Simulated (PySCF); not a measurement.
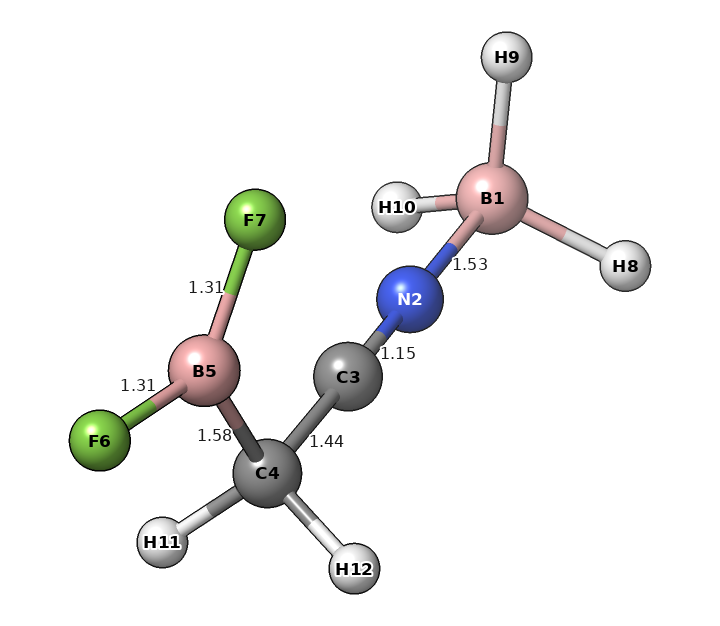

The numbers beside the sticks are distances in Å. Sticks don't show bond order. The computed structure is the end point of a PBE0-D3(BJ)/def2-SVP optimisation. No frequency run is at hand to confirm it as a minimum.

Question: Which of the marked bonds are single, double, triple or aromatic?

Answer: B1–N2 single; N2–C3 triple; C3–C4 single; C4–B5 single; B5–F6 single; B5–F7 single. This is one Lewis structure.

Question: Give the structure as SMILES.

Answer: [BH3-][N+]#CCB(F)F

Cost: the PBE0-D3(BJ)/def2-SVP geometry optimisation behind this (12 atoms in its input) took 73 s (wall time) on one thread of Arm Neoverse V2, with a peak memory of 0.5 GiB. The host was shared with other jobs.
